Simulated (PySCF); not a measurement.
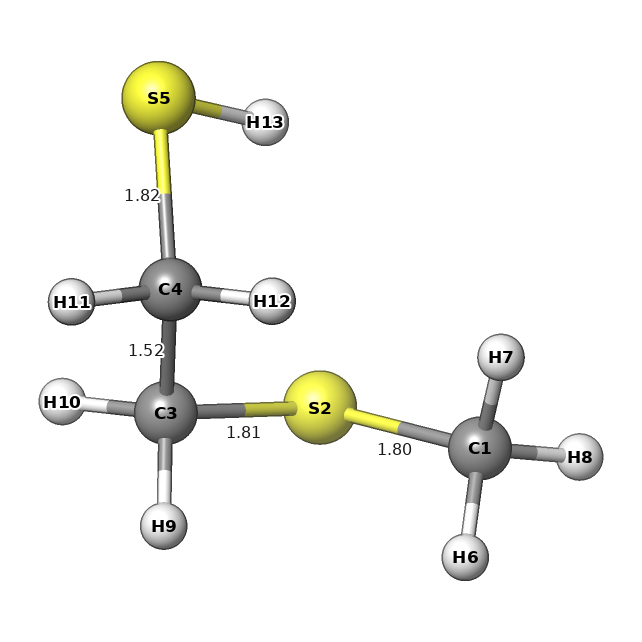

The numbers beside the sticks are distances in Å. Sticks don't show bond order. The geometry was computed by an optimisation with PBE0-D3(BJ)/def2-SVP. No frequency run is at hand to confirm it as a minimum.

Assign a bond order to each marked bond.

Answer. C1–S2 single; S2–C3 single; C3–C4 single; C4–S5 single.

Write the SMILES.

Answer. CSCCS

The PBE0-D3(BJ)/def2-SVP geometry optimisation behind this (13 atoms in its input) needed 41 s (wall time) on one thread (processor not recorded).
